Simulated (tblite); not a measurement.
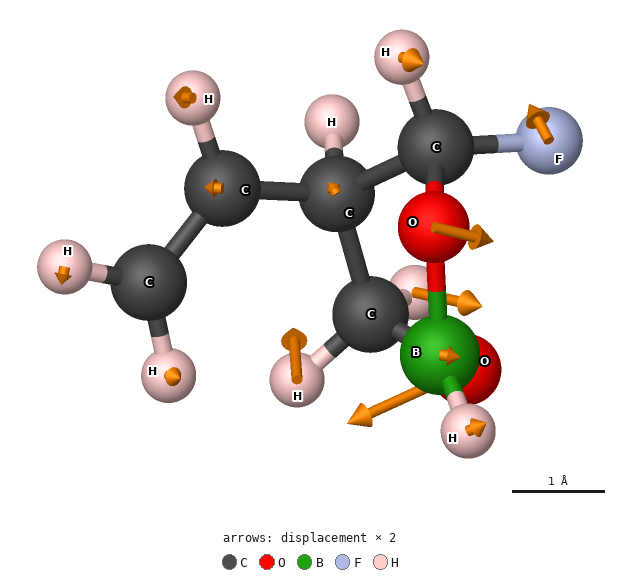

A relaxation of C5H8BFO2. The starting structure is drawn; orange arrows show the displacements, 2 times their true length. The two geometries are superimposed by the best rigid fit.

Style: ball-and-stick. Shown face on.

Theory: GFN2-xTB geometry optimisation, gas phase in tblite. 

### What happened in the run?

The largest move after the best rigid fit is that of an O atom, 0.76 Å. By element the largest moves are O 0.76 Å, H 0.49 Å, F 0.28 Å, B 0.12 Å, C 0.10 Å. Among the contacts that change: B–O 1.457 → 1.339 Å, B–O 1.480 → 1.370 Å, C–C 1.482 → 1.532 Å, C–H 1.137 → 1.097 Å. Bond angles that change, for instance: C–O–B 108.6° → 120.1°, B–O–C 108.4° → 119.6°, F–C–H 113.6° → 105.5°. Groups turn about C–O by about 65°, B–O by about 50°, C–C by about 30°. Over 60 geometry steps the energy falls by 1.457 eV. Cost: 0.31 s on 1 thread of Arm Neoverse V2, with other jobs on the host.
